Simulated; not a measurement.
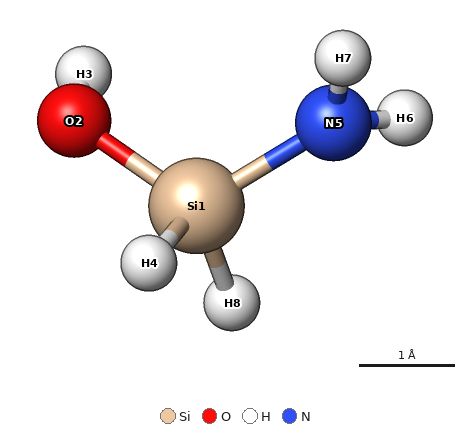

*The starting structure (ball-and-stick view, seen at a tilt; atoms are numbered from 1 in the order of the input).*

**Run report: SiNH₅O, molecular dynamics (part 1 of 3)**

The run: molecular dynamics of SiNH₅O. Method and program: RKS BHLYP/def2-SVP.

It belongs to a series of runs on one base structure; here: dynamics from the start. Figures and captions count atoms from 1; the log counts them from 0 in places.

What the program printed:
```
Engine: dft, x86_64-unknown-linux-gnu
Functional definition: BHLYP
  parameter a = 0.5
  exchange = (1 - a)*b88_x + a*exact_x
  correlation = lyp_c
742 factors; integrals over basis functions are off by at most 5.1e-4 eV
mean field evaluation 1: about -11484.9023 eV, gradient 5.6e1 eV
mean field evaluation 2: about -11484.2247 eV, gradient 5.9e1 eV
mean field evaluation 4: about -11490.6504 eV, gradient 1.7e0 eV
mean field evaluation 8: about -11490.6707 eV, gradient 3.2e-2 eV
mean field -11490.67067086 eV, -422.2743584976 hartree, gradient 3.9e-5 eV, S^2 0.000000; 0 other end points of the search recorded, 0 dependent functions left out
the calculation of the forces begins
reference -11490.67082023 eV, -422.2743639872 hartree; 17, 17 occupied and 54, 54 virtual orbitals, 742 factors
md step     0: t =     0.00 fs  T =    87.5 K (target 100.0 K)  F+E_penalty+E_count = -11490.67067086 eV  E_kin = 0.090482 eV  (24 SCF iters)
these checks for a lower state are left out or cut short: starts, cluster_reference, orbital_swaps, neighbouring_geometries, increment
742 factors; integrals over basis functions are off by at most 5.1e-4 eV
mean field evaluation 16: about -11490.6534 eV, gradient 4.8e-1 eV
mean field -11490.66883833 eV, -422.2742911535 hartree, gradient 1.3e-5 eV, S^2 0.000000; 0 other end points of the search recorded, 0 dependent functions left out
the calculation of the forces begins
reference -11490.66898746 eV, -422.2742966338 hartree; 17, 17 occupied and 54, 54 virtual orbitals, 742 factors
md step     1: t =     0.50 fs  T =    80.5 K (target 100.0 K)  F+E_penalty+E_count = -11490.66883833 eV  E_kin = 0.083287 eV  (23 SCF iters)
[... from here on the SCF iterations and repeated set-up lines of each step are left out, up to the last step ...]
md step     2: t =     1.00 fs  T =    75.9 K (target 100.0 K)  F+E_penalty+E_count = -11490.66353650 eV  E_kin = 0.078516 eV  (23 SCF iters)
md step     3: t =     1.50 fs  T =    71.3 K (target 100.0 K)  F+E_penalty+E_count = -11490.65577106 eV  E_kin = 0.073777 eV  (22 SCF iters)
md step     4: t =     2.00 fs  T =    72.2 K (target 100.0 K)  F+E_penalty+E_count = -11490.64661380 eV  E_kin = 0.074620 eV  (22 SCF iters)
md step     5: t =     2.50 fs  T =    58.5 K (target 100.0 K)  F+E_penalty+E_count = -11490.63808015 eV  E_kin = 0.060482 eV  (23 SCF iters)
md step     6: t =     3.00 fs  T =    53.7 K (target 100.0 K)  F+E_penalty+E_count = -11490.63260452 eV  E_kin = 0.055492 eV  (23 SCF iters)
md step     7: t =     3.50 fs  T =    50.3 K (target 100.0 K)  F+E_penalty+E_count = -11490.63037679 eV  E_kin = 0.052038 eV  (23 SCF iters)
md step     8: t =     4.00 fs  T =    47.0 K (target 100.0 K)  F+E_penalty+E_count = -11490.63111638 eV  E_kin = 0.048637 eV  (23 SCF iters)
md step     9: t =     4.50 fs  T =    43.3 K (target 100.0 K)  F+E_penalty+E_count = -11490.63433880 eV  E_kin = 0.044826 eV  (23 SCF iters)
md step    10: t =     5.00 fs  T =    43.6 K (target 100.0 K)  F+E_penalty+E_count = -11490.63940507 eV  E_kin = 0.045082 eV  (23 SCF iters)
md step    11: t =     5.50 fs  T =    49.2 K (target 100.0 K)  F+E_penalty+E_count = -11490.64537765 eV  E_kin = 0.050826 eV  (23 SCF iters)
md step    12: t =     6.00 fs  T =    53.2 K (target 100.0 K)  F+E_penalty+E_count = -11490.65041884 eV  E_kin = 0.054972 eV  (23 SCF iters)
md step    13: t =     6.50 fs  T =    56.2 K (target 100.0 K)  F+E_penalty+E_count = -11490.65308333 eV  E_kin = 0.058085 eV  (24 SCF iters)
md step    14: t =     7.00 fs  T =    61.9 K (target 100.0 K)  F+E_penalty+E_count = -11490.65298912 eV  E_kin = 0.064039 eV  (24 SCF iters)
md step    15: t =     7.50 fs  T =    57.7 K (target 100.0 K)  F+E_penalty+E_count = -11490.65072509 eV  E_kin = 0.059710 eV  (24 SCF iters)
md step    16: t =     8.00 fs  T =    59.1 K (target 100.0 K)  F+E_penalty+E_count = -11490.64730056 eV  E_kin = 0.061112 eV  (24 SCF iters)
md step    17: t =     8.50 fs  T =    59.2 K (target 100.0 K)  F+E_penalty+E_count = -11490.64336809 eV  E_kin = 0.061199 eV  (22 SCF iters)
md step    18: t =     9.00 fs  T =    63.7 K (target 100.0 K)  F+E_penalty+E_count = -11490.63968930 eV  E_kin = 0.065884 eV  (23 SCF iters)
md step    19: t =     9.50 fs  T =    61.7 K (target 100.0 K)  F+E_penalty+E_count = -11490.63672801 eV  E_kin = 0.063769 eV  (22 SCF iters)
md step    20: t =    10.00 fs  T =    58.1 K (target 100.0 K)  F+E_penalty+E_count = -11490.63483851 eV  E_kin = 0.060038 eV  (24 SCF iters)
md step    21: t =    10.50 fs  T =    55.7 K (target 100.0 K)  F+E_penalty+E_count = -11490.63385085 eV  E_kin = 0.057626 eV  (23 SCF iters)
md step    22: t =    11.00 fs  T =    51.8 K (target 100.0 K)  F+E_penalty+E_count = -11490.63410014 eV  E_kin = 0.053602 eV  (23 SCF iters)
md step    23: t =    11.50 fs  T =    57.0 K (target 100.0 K)  F+E_penalty+E_count = -11490.63583260 eV  E_kin = 0.058940 eV  (22 SCF iters)
md step    24: t =    12.00 fs  T =    67.3 K (target 100.0 K)  F+E_penalty+E_count = -11490.63796177 eV  E_kin = 0.069547 eV  (23 SCF iters)
md step    25: t =    12.50 fs  T =    67.4 K (target 100.0 K)  F+E_penalty+E_count = -11490.63967536 eV  E_kin = 0.069686 eV  (22 SCF iters)
md step    26: t =    13.00 fs  T =    65.7 K (target 100.0 K)  F+E_penalty+E_count = -11490.64113793 eV  E_kin = 0.067977 eV  (23 SCF iters)
md step    27: t =    13.50 fs  T =    66.1 K (target 100.0 K)  F+E_penalty+E_count = -11490.64231815 eV  E_kin = 0.068319 eV  (23 SCF iters)
md step    28: t =    14.00 fs  T =    69.4 K (target 100.0 K)  F+E_penalty+E_count = -11490.64364711 eV  E_kin = 0.071783 eV  (23 SCF iters)
md step    29: t =    14.50 fs  T =    80.2 K (target 100.0 K)  F+E_penalty+E_count = -11490.64536563 eV  E_kin = 0.082895 eV  (23 SCF iters)
md step    30: t =    15.00 fs  T =    74.4 K (target 100.0 K)  F+E_penalty+E_count = -11490.64612172 eV  E_kin = 0.076940 eV  (23 SCF iters)
md step    31: t =    15.50 fs  T =    69.5 K (target 100.0 K)  F+E_penalty+E_count = -11490.64501048 eV  E_kin = 0.071862 eV  (23 SCF iters)
md step    32: t =    16.00 fs  T =    69.2 K (target 100.0 K)  F+E_penalty+E_count = -11490.64128598 eV  E_kin = 0.071587 eV  (24 SCF iters)
md step    33: t =    16.50 fs  T =    60.1 K (target 100.0 K)  F+E_penalty+E_count = -11490.63486331 eV  E_kin = 0.062197 eV  (23 SCF iters)
md step    34: t =    17.00 fs  T =    54.7 K (target 100.0 K)  F+E_penalty+E_count = -11490.62824150 eV  E_kin = 0.056559 eV  (23 SCF iters)
md step    35: t =    17.50 fs  T =    55.4 K (target 100.0 K)  F+E_penalty+E_count = -11490.62421342 eV  E_kin = 0.057277 eV  (22 SCF iters)
md step    36: t =    18.00 fs  T =    56.9 K (target 100.0 K)  F+E_penalty+E_count = -11490.62420638 eV  E_kin = 0.058855 eV  (23 SCF iters)
md step    37: t =    18.50 fs  T =    64.9 K (target 100.0 K)  F+E_penalty+E_count = -11490.62792479 eV  E_kin = 0.067072 eV  (24 SCF iters)
md step    38: t =    19.00 fs  T =    65.6 K (target 100.0 K)  F+E_penalty+E_count = -11490.63254083 eV  E_kin = 0.067884 eV  (23 SCF iters)
md step    39: t =    19.50 fs  T =    65.6 K (target 100.0 K)  F+E_penalty+E_count = -11490.63495795 eV  E_kin = 0.067852 eV  (23 SCF iters)
md step    40: t =    20.00 fs  T =    69.8 K (target 100.0 K)  F+E_penalty+E_count = -11490.63475606 eV  E_kin = 0.072182 eV  (22 SCF iters)
md step    41: t =    20.50 fs  T =    59.7 K (target 100.0 K)  F+E_penalty+E_count = -11490.63342212 eV  E_kin = 0.061774 eV  (25 SCF iters)
md step    42: t =    21.00 fs  T =    65.4 K (target 100.0 K)  F+E_penalty+E_count = -11490.63244649 eV  E_kin = 0.067644 eV  (23 SCF iters)
md step    43: t =    21.50 fs  T =    64.3 K (target 100.0 K)  F+E_penalty+E_count = -11490.63178408 eV  E_kin = 0.066462 eV  (23 SCF iters)
md step    44: t =    22.00 fs  T =    57.0 K (target 100.0 K)  F+E_penalty+E_count = -11490.63151424 eV  E_kin = 0.058985 eV  (23 SCF iters)
md step    45: t =    22.50 fs  T =    65.1 K (target 100.0 K)  F+E_penalty+E_count = -11490.63113951 eV  E_kin = 0.067285 eV  (23 SCF iters)
md step    46: t =    23.00 fs  T =    68.1 K (target 100.0 K)  F+E_penalty+E_count = -11490.62956739 eV  E_kin = 0.070420 eV  (22 SCF iters)
md step    47: t =    23.50 fs  T =    58.8 K (target 100.0 K)  F+E_penalty+E_count = -11490.62662288 eV  E_kin = 0.060759 eV  (24 SCF iters)
md step    48: t =    24.00 fs  T =    63.9 K (target 100.0 K)  F+E_penalty+E_count = -11490.62261422 eV  E_kin = 0.066117 eV  (23 SCF iters)
md step    49: t =    24.50 fs  T =    61.2 K (target 100.0 K)  F+E_penalty+E_count = -11490.61709742 eV  E_kin = 0.063246 eV  (23 SCF iters)
md step    50: t =    25.00 fs  T =    58.8 K (target 100.0 K)  F+E_penalty+E_count = -11490.61084758 eV  E_kin = 0.060782 eV  (22 SCF iters)
md step    51: t =    25.50 fs  T =    51.0 K (target 100.0 K)  F+E_penalty+E_count = -11490.60732559 eV  E_kin = 0.052758 eV  (22 SCF iters)
md step    52: t =    26.00 fs  T =    44.3 K (target 100.0 K)  F+E_penalty+E_count = -11490.60939863 eV  E_kin = 0.045858 eV  (23 SCF iters)
md step    53: t =    26.50 fs  T =    44.7 K (target 100.0 K)  F+E_penalty+E_count = -11490.61672160 eV  E_kin = 0.046264 eV  (22 SCF iters)
md step    54: t =    27.00 fs  T =    59.8 K (target 100.0 K)  F+E_penalty+E_count = -11490.62693260 eV  E_kin = 0.061871 eV  (23 SCF iters)
md step    55: t =    27.50 fs  T =    66.1 K (target 100.0 K)  F+E_penalty+E_count = -11490.63497705 eV  E_kin = 0.068360 eV  (22 SCF iters)
md step    56: t =    28.00 fs  T =    74.7 K (target 100.0 K)  F+E_penalty+E_count = -11490.63730259 eV  E_kin = 0.077246 eV  (23 SCF iters)
md step    57: t =    28.50 fs  T =    70.1 K (target 100.0 K)  F+E_penalty+E_count = -11490.63381189 eV  E_kin = 0.072505 eV  (23 SCF iters)
md step    58: t =    29.00 fs  T =    64.9 K (target 100.0 K)  F+E_penalty+E_count = -11490.62759950 eV  E_kin = 0.067143 eV  (22 SCF iters)
md step    59: t =    29.50 fs  T =    58.2 K (target 100.0 K)  F+E_penalty+E_count = -11490.62206693 eV  E_kin = 0.060174 eV  (22 SCF iters)
md step    60: t =    30.00 fs  T =    51.8 K (target 100.0 K)  F+E_penalty+E_count = -11490.61925460 eV  E_kin = 0.053575 eV  (22 SCF iters)
md step    61: t =    30.50 fs  T =    45.3 K (target 100.0 K)  F+E_penalty+E_count = -11490.61904039 eV  E_kin = 0.046800 eV  (23 SCF iters)
md step    62: t =    31.00 fs  T =    53.7 K (target 100.0 K)  F+E_penalty+E_count = -11490.62014762 eV  E_kin = 0.055547 eV  (23 SCF iters)
md step    63: t =    31.50 fs  T =    61.2 K (target 100.5 K)  F+E_penalty+E_count = -11490.61942974 eV  E_kin = 0.063253 eV  (23 SCF iters)
md step    64: t =    32.00 fs  T =    56.1 K (target 101.6 K)  F+E_penalty+E_count = -11490.61508262 eV  E_kin = 0.057983 eV  (24 SCF iters)
md step    65: t =    32.50 fs  T =    55.7 K (target 102.7 K)  F+E_penalty+E_count = -11490.60837616 eV  E_kin = 0.057602 eV  (23 SCF iters)
md step    66: t =    33.00 fs  T =    45.8 K (target 103.7 K)  F+E_penalty+E_count = -11490.60258474 eV  E_kin = 0.047321 eV  (23 SCF iters)
md step    67: t =    33.50 fs  T =    47.6 K (target 104.8 K)  F+E_penalty+E_count = -11490.60212985 eV  E_kin = 0.049182 eV  (23 SCF iters)
md step    68: t =    34.00 fs  T =    56.0 K (target 105.9 K)  F+E_penalty+E_count = -11490.60762027 eV  E_kin = 0.057953 eV  (23 SCF iters)
md step    69: t =    34.50 fs  T =    63.3 K (target 106.9 K)  F+E_penalty+E_count = -11490.61728817 eV  E_kin = 0.065460 eV  (23 SCF iters)
md step    70: t =    35.00 fs  T =    71.1 K (target 108.0 K)  F+E_penalty+E_count = -11490.62655228 eV  E_kin = 0.073490 eV  (23 SCF iters)
md step    71: t =    35.50 fs  T =    70.5 K (target 109.0 K)  F+E_penalty+E_count = -11490.63164220 eV  E_kin = 0.072882 eV  (23 SCF iters)
md step    72: t =    36.00 fs  T =    71.3 K (target 110.1 K)  F+E_penalty+E_count = -11490.63178938 eV  E_kin = 0.073750 eV  (24 SCF iters)
md step    73: t =    36.50 fs  T =    66.7 K (target 111.2 K)  F+E_penalty+E_count = -11490.62743886 eV  E_kin = 0.068984 eV  (23 SCF iters)
md step    74: t =    37.00 fs  T =    57.6 K (target 112.2 K)  F+E_penalty+E_count = -11490.62049687 eV  E_kin = 0.059547 eV  (23 SCF iters)
md step    75: t =    37.50 fs  T =    59.6 K (target 113.3 K)  F+E_penalty+E_count = -11490.61317308 eV  E_kin = 0.061624 eV  (23 SCF iters)
md step    76: t =    38.00 fs  T =    55.5 K (target 114.4 K)  F+E_penalty+E_count = -11490.60725484 eV  E_kin = 0.057348 eV  (23 SCF iters)
md step    77: t =    38.50 fs  T =    48.1 K (target 115.4 K)  F+E_penalty+E_count = -11490.60501267 eV  E_kin = 0.049720 eV  (23 SCF iters)
md step    78: t =    39.00 fs  T =    41.8 K (target 116.5 K)  F+E_penalty+E_count = -11490.60512765 eV  E_kin = 0.043205 eV  (23 SCF iters)
md step    79: t =    39.50 fs  T =    42.1 K (target 117.6 K)  F+E_penalty+E_count = -11490.60555491 eV  E_kin = 0.043484 eV  (24 SCF iters)
md step    80: t =    40.00 fs  T =    44.3 K (target 118.6 K)  F+E_penalty+E_count = -11490.60615297 eV  E_kin = 0.045774 eV  (24 SCF iters)
md step    81: t =    40.50 fs  T =    44.4 K (target 119.7 K)  F+E_penalty+E_count = -11490.60709856 eV  E_kin = 0.045915 eV  (23 SCF iters)
md step    82: t =    41.00 fs  T =    46.4 K (target 120.7 K)  F+E_penalty+E_count = -11490.60973679 eV  E_kin = 0.048003 eV  (22 SCF iters)
md step    83: t =    41.50 fs  T =    50.9 K (target 121.8 K)  F+E_penalty+E_count = -11490.61414542 eV  E_kin = 0.052625 eV  (23 SCF iters)
md step    84: t =    42.00 fs  T =    61.1 K (target 122.9 K)  F+E_penalty+E_count = -11490.62087142 eV  E_kin = 0.063146 eV  (23 SCF iters)
md step    85: t =    42.50 fs  T =    72.9 K (target 123.9 K)  F+E_penalty+E_count = -11490.62931284 eV  E_kin = 0.075359 eV  (25 SCF iters)
md step    86: t =    43.00 fs  T =    83.7 K (target 125.0 K)  F+E_penalty+E_count = -11490.63630087 eV  E_kin = 0.086526 eV  (23 SCF iters)
md step    87: t =    43.50 fs  T =    81.7 K (target 126.1 K)  F+E_penalty+E_count = -11490.63966929 eV  E_kin = 0.084456 eV  (24 SCF iters)
md step    88: t =    44.00 fs  T =    88.8 K (target 127.1 K)  F+E_penalty+E_count = -11490.63961146 eV  E_kin = 0.091875 eV  (23 SCF iters)
md step    89: t =    44.50 fs  T =    95.6 K (target 128.2 K)  F+E_penalty+E_count = -11490.63536714 eV  E_kin = 0.098859 eV  (23 SCF iters)
md step    90: t =    45.00 fs  T =    91.6 K (target 129.3 K)  F+E_penalty+E_count = -11490.62701600 eV  E_kin = 0.094699 eV  (22 SCF iters)
md step    91: t =    45.50 fs  T =    88.9 K (target 130.3 K)  F+E_penalty+E_count = -11490.61774298 eV  E_kin = 0.091897 eV  (22 SCF iters)
md step    92: t =    46.00 fs  T =    84.0 K (target 131.4 K)  F+E_penalty+E_count = -11490.61004693 eV  E_kin = 0.086842 eV  (23 SCF iters)
md step    93: t =    46.50 fs  T =    72.2 K (target 132.4 K)  F+E_penalty+E_count = -11490.60657671 eV  E_kin = 0.074622 eV  (22 SCF iters)
md step    94: t =    47.00 fs  T =    87.9 K (target 133.5 K)  F+E_penalty+E_count = -11490.60923962 eV  E_kin = 0.090867 eV  (22 SCF iters)
md step    95: t =    47.50 fs  T =    87.7 K (target 134.6 K)  F+E_penalty+E_count = -11490.61445442 eV  E_kin = 0.090699 eV  (23 SCF iters)
md step    96: t =    48.00 fs  T =    91.4 K (target 135.6 K)  F+E_penalty+E_count = -11490.61690349 eV  E_kin = 0.094561 eV  (23 SCF iters)
md step    97: t =    48.50 fs  T =    84.6 K (target 136.7 K)  F+E_penalty+E_count = -11490.61410532 eV  E_kin = 0.087485 eV  (23 SCF iters)
md step    98: t =    49.00 fs  T =    85.7 K (target 137.8 K)  F+E_penalty+E_count = -11490.60770755 eV  E_kin = 0.088615 eV  (23 SCF iters)
md step    99: t =    49.50 fs  T =    78.3 K (target 138.8 K)  F+E_penalty+E_count = -11490.60162258 eV  E_kin = 0.081017 eV  (22 SCF iters)
md step   100: t =    50.00 fs  T =    89.6 K (target 139.9 K)  F+E_penalty+E_count = -11490.59955654 eV  E_kin = 0.092613 eV  (22 SCF iters)
md step   101: t =    50.50 fs  T =    89.2 K (target 141.0 K)  F+E_penalty+E_count = -11490.60149084 eV  E_kin = 0.092240 eV  (22 SCF iters)
md step   102: t =    51.00 fs  T =    93.2 K (target 142.0 K)  F+E_penalty+E_count = -11490.60528713 eV  E_kin = 0.096394 eV  (23 SCF iters)
md step   103: t =    51.50 fs  T =    82.3 K (target 143.1 K)  F+E_penalty+E_count = -11490.60681707 eV  E_kin = 0.085101 eV  (24 SCF iters)
md step   104: t =    52.00 fs  T =    76.5 K (target 144.1 K)  F+E_penalty+E_count = -11490.60440070 eV  E_kin = 0.079084 eV  (24 SCF iters)
md step   105: t =    52.50 fs  T =    69.4 K (target 145.2 K)  F+E_penalty+E_count = -11490.59889768 eV  E_kin = 0.071732 eV  (23 SCF iters)
md step   106: t =    53.00 fs  T =    69.2 K (target 146.3 K)  F+E_penalty+E_count = -11490.59248024 eV  E_kin = 0.071515 eV  (22 SCF iters)
md step   107: t =    53.50 fs  T =    62.6 K (target 147.3 K)  F+E_penalty+E_count = -11490.58770501 eV  E_kin = 0.064723 eV  (25 SCF iters)
md step   108: t =    54.00 fs  T =    62.6 K (target 148.4 K)  F+E_penalty+E_count = -11490.58667658 eV  E_kin = 0.064695 eV  (23 SCF iters)
md step   109: t =    54.50 fs  T =    71.9 K (target 149.5 K)  F+E_penalty+E_count = -11490.59024319 eV  E_kin = 0.074335 eV  (23 SCF iters)
md step   110: t =    55.00 fs  T =    84.0 K (target 150.5 K)  F+E_penalty+E_count = -11490.59747656 eV  E_kin = 0.086877 eV  (23 SCF iters)
md step   111: t =    55.50 fs  T =    98.9 K (target 151.6 K)  F+E_penalty+E_count = -11490.60538329 eV  E_kin = 0.102304 eV  (23 SCF iters)
md step   112: t =    56.00 fs  T =   112.2 K (target 152.7 K)  F+E_penalty+E_count = -11490.61129776 eV  E_kin = 0.115993 eV  (23 SCF iters)
md step   113: t =    56.50 fs  T =   115.6 K (target 153.7 K)  F+E_penalty+E_count = -11490.61305751 eV  E_kin = 0.119565 eV  (23 SCF iters)
md step   114: t =    57.00 fs  T =   108.1 K (target 154.8 K)  F+E_penalty+E_count = -11490.61089371 eV  E_kin = 0.111755 eV  (23 SCF iters)
md step   115: t =    57.50 fs  T =   104.1 K (target 155.9 K)  F+E_penalty+E_count = -11490.61000587 eV  E_kin = 0.107653 eV  (23 SCF iters)
md step   116: t =    58.00 fs  T =   107.7 K (target 156.9 K)  F+E_penalty+E_count = -11490.61418500 eV  E_kin = 0.111371 eV  (23 SCF iters)
md step   117: t =    58.50 fs  T =   120.4 K (target 158.0 K)  F+E_penalty+E_count = -11490.62218422 eV  E_kin = 0.124523 eV  (24 SCF iters)
md step   118: t =    59.00 fs  T =   116.2 K (target 159.0 K)  F+E_penalty+E_count = -11490.62729394 eV  E_kin = 0.120159 eV  (23 SCF iters)
md step   119: t =    59.50 fs  T =   127.1 K (target 160.1 K)  F+E_penalty+E_count = -11490.62552457 eV  E_kin = 0.131449 eV  (28 SCF iters)
md step   120: t =    60.00 fs  T =   120.2 K (target 161.2 K)  F+E_penalty+E_count = -11490.61699463 eV  E_kin = 0.124256 eV  (28 SCF iters)
md step   121: t =    60.50 fs  T =   106.6 K (target 162.2 K)  F+E_penalty+E_count = -11490.60698248 eV  E_kin = 0.110279 eV  (24 SCF iters)
md step   122: t =    61.00 fs  T =    96.6 K (target 163.3 K)  F+E_penalty+E_count = -11490.60080589 eV  E_kin = 0.099874 eV  (24 SCF iters)
md step   123: t =    61.50 fs  T =    90.2 K (target 164.4 K)  F+E_penalty+E_count = -11490.60027847 eV  E_kin = 0.093284 eV  (24 SCF iters)
md step   124: t =    62.00 fs  T =   103.8 K (target 165.4 K)  F+E_penalty+E_count = -11490.60518585 eV  E_kin = 0.107308 eV  (23 SCF iters)
md step   125: t =    62.50 fs  T =    98.8 K (target 166.5 K)  F+E_penalty+E_count = -11490.61277287 eV  E_kin = 0.102192 eV  (23 SCF iters)
md step   126: t =    63.00 fs  T =   119.2 K (target 167.6 K)  F+E_penalty+E_count = -11490.62096942 eV  E_kin = 0.123240 eV  (24 SCF iters)
md step   127: t =    63.50 fs  T =   118.4 K (target 168.6 K)  F+E_penalty+E_count = -11490.62449626 eV  E_kin = 0.122479 eV  (28 SCF iters)
md step   128: t =    64.00 fs  T =   118.4 K (target 169.7 K)  F+E_penalty+E_count = -11490.62120871 eV  E_kin = 0.122404 eV  (25 SCF iters)
md step   129: t =    64.50 fs  T =   120.1 K (target 170.7 K)  F+E_penalty+E_count = -11490.61241350 eV  E_kin = 0.124158 eV  (24 SCF iters)
md step   130: t =    65.00 fs  T =    90.6 K (target 171.8 K)  F+E_penalty+E_count = -11490.60097028 eV  E_kin = 0.093666 eV  (24 SCF iters)
md step   131: t =    65.50 fs  T =    91.3 K (target 172.9 K)  F+E_penalty+E_count = -11490.59099235 eV  E_kin = 0.094418 eV  (23 SCF iters)
md step   132: t =    66.00 fs  T =    98.3 K (target 173.9 K)  F+E_penalty+E_count = -11490.58420742 eV  E_kin = 0.101616 eV  (23 SCF iters)
md step   133: t =    66.50 fs  T =    97.8 K (target 175.0 K)  F+E_penalty+E_count = -11490.58152311 eV  E_kin = 0.101113 eV  (23 SCF iters)
md step   134: t =    67.00 fs  T =   102.9 K (target 176.1 K)  F+E_penalty+E_count = -11490.58018657 eV  E_kin = 0.106388 eV  (24 SCF iters)
md step   135: t =    67.50 fs  T =    94.2 K (target 177.1 K)  F+E_penalty+E_count = -11490.57705451 eV  E_kin = 0.097449 eV  (23 SCF iters)
```

Timing: the BHLYP/def2-SVP dynamics run behind this (8 atoms in its input) took 7.3 min of wall time on 2 threads of Intel Xeon Platinum 8259CL (Skylake/Cascade Lake), with a peak memory of 0.14 GiB. The command was `dft run input.yaml --threads 2 --pin off --max-ram 3072MiB --backend cpu --events-out ev --progress --plain --runs-dir out`. The host was shared, and the program was a development build.
